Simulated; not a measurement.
**C₂H₅AlBr (SMILES C[CH2][Al][Br]) (doublet): density, localisation and related maps**

Input file:

```
crystal:
  periodic: [false, false, false]
  atoms:
    - {symbol: C, position_ang: [-0.532948, 0.358590, 1.754665]}
    - {symbol: C, position_ang: [0.350944, 1.617600, 1.733703]}
    - {symbol: Al, position_ang: [1.392952, 1.891271, 0.038723]}
    - {symbol: Br, position_ang: [2.447575, 0.018862, -0.835953]}
    - {symbol: H, position_ang: [0.050378, -0.550083, 1.572720]}
    - {symbol: H, position_ang: [-1.028529, 0.244210, 2.728177]}
    - {symbol: H, position_ang: [-1.321837, 0.400969, 0.994474]}
    - {symbol: H, position_ang: [1.109362, 1.571805, 2.530686]}
    - {symbol: H, position_ang: [-0.240964, 2.521674, 1.923502]}
basis:
  gaussian:
    orbitals: def2-TZVPD
output: {forces: true, orbitals: {seedname: orbitals}}
magnetization:
  spin_polarized: true
  initial_magnetization: 1
hamiltonian:
  xc: {name: PBE0}
```

Run with:

```sh
dft run input.yaml --threads 2 --pin off --max-ram 4350MiB --events-out events.jsonl --progress --plain --runs-dir runs
```

Geometry: B3LYP/6-31G*.

These are results of an electronic-structure code, isolated molecule in a Gaussian basis; Kohn-Sham density functional theory, functional PBE0, not measurements.

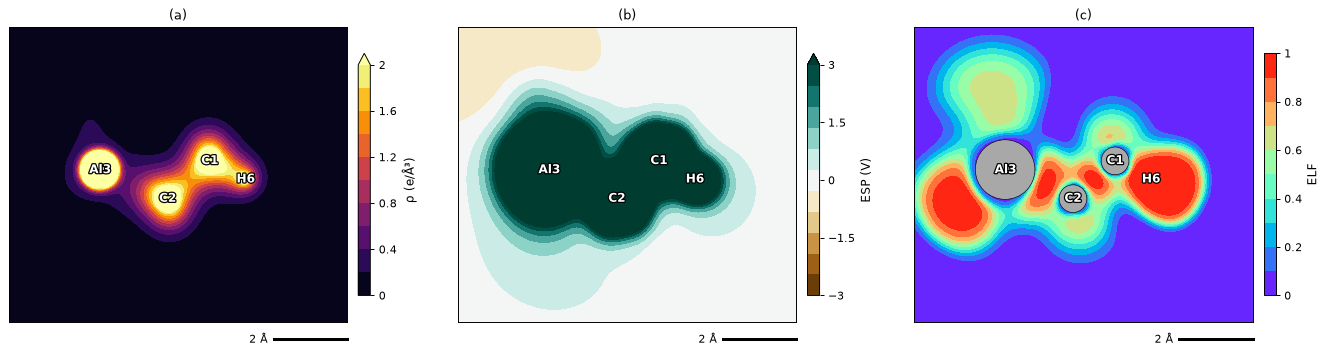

Figure 1. (a) electron density; (b) molecular electrostatic potential; (c) electron localisation function on the plane of atoms C1, C2 and Al3. Grey discs cover the atomic cores in the ELF map.

What does the map show?

Answer. Atoms in the plane: C, Al and H.
C–C (1.54 Å): the density is about 1.6 e/Å³ at the midpoint; the ELF peaks at about 0.95 between the atoms, as expected for localised, covalent bonding.
C–Al (2.01 Å): the density is about 0.66 e/Å³ at the midpoint; the ELF peaks at about 0.95 between the atoms: a polar covalent bond.
C–H (1.10 Å): ρ is about 2 e/Å³ halfway; the ELF climbs to about 1 towards the hydrogen, as it does in any bond to H; a covalent bond by its length.
In this plane, outside the dense part of the molecule, the potential is most negative (−0.6 V) near Br4, which lies off the plane.

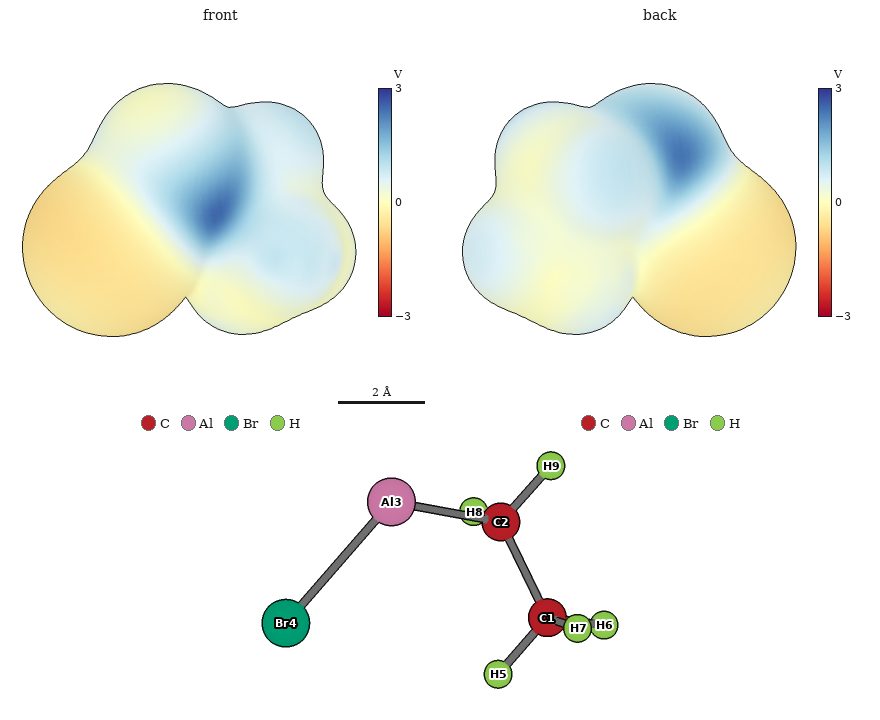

Figure 2. The electrostatic potential painted on the density surface at 0.002 e/bohr³, seen from the front and from behind; red is negative and blue positive. The bare structure is drawn below in the same view.

Which sites attract a positive test charge, and which a negative one?

Answer. A positive charge is drawn to the negative regions and a negative charge to the positive ones. The most negative region (about −0.6 V) lies over Br4, the most positive (about +2.4 V) over Al3.

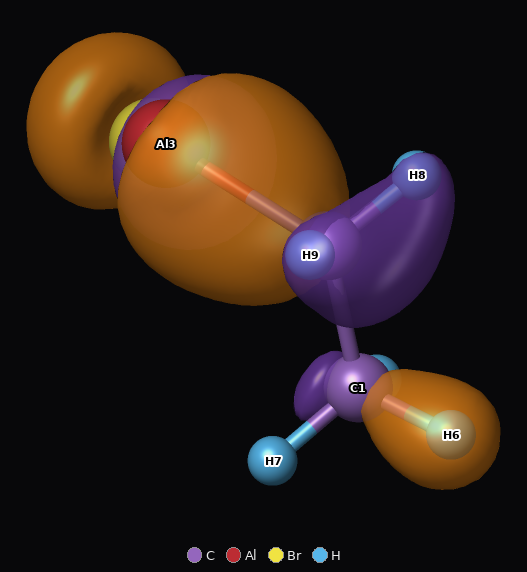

Figure 3. The HOMO (β) at ±0.15 Å⁻³ᐟ² (orange and purple are the two phases), seen at an oblique angle.

Where does this orbital lie, and at what energy?

Answer. It lies mainly on Br4 (about 30 %), C2 (about 30 %), Al3 (about 20 %) and C1 (about 5 %). Its energy is −8.02 eV.

The run behind this (9 atoms in its input) needed 8.4 s (wall time) on 2 threads of Intel Xeon 6975P-C (Granite Rapids). The host was shared, so the time is rough. The program was a development build.
